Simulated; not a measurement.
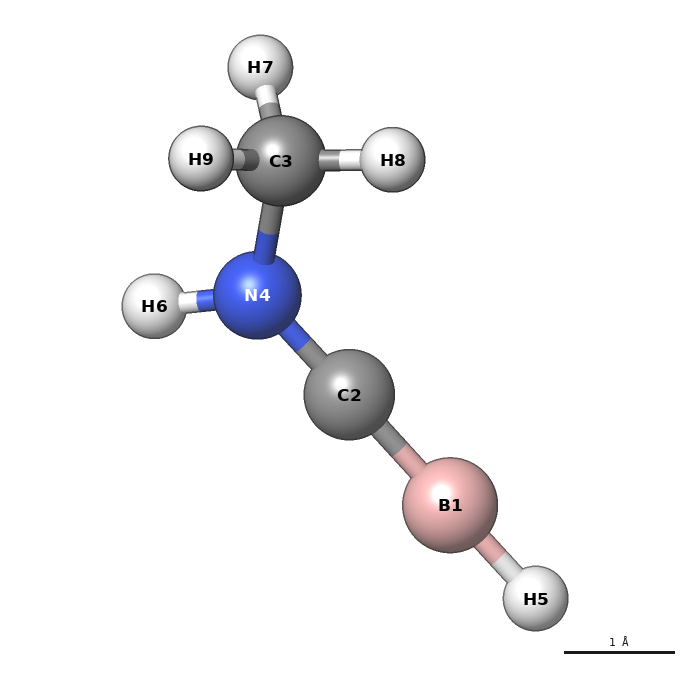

The atoms are numbered. State: charge +1, singlet. Computed geometry: PBE0-D4/def2-TZVP optimisation. No frequency run is at hand to confirm it as a minimum.

Q: Describe the coordination of atom 2.

A: C2 has 2 neighbours (B1 at 1.38, N4 at 1.25 Å); the arrangement is linear.

Q: What is the geometry at C3?

A: C3 has 4 neighbours (N4 at 1.46, H7 at 1.09, H8 at 1.09, H9 at 1.09 Å); the arrangement is tetrahedral.

Q: What is the geometry at N4?

A: N4 has 3 neighbours (C2 at 1.25, C3 at 1.46, H6 at 1.03 Å); the arrangement is trigonal planar.

Q: Describe the coordination of atom 1.

A: B1 has 2 neighbours (C2 at 1.38, H5 at 1.17 Å); the arrangement is linear.

Cost: the PBE0-D4/def2-TZVP run behind this (9 atoms in its input) took 19 s on 2 threads of Arm Neoverse V2. The host was shared with other jobs. The program was a development build.
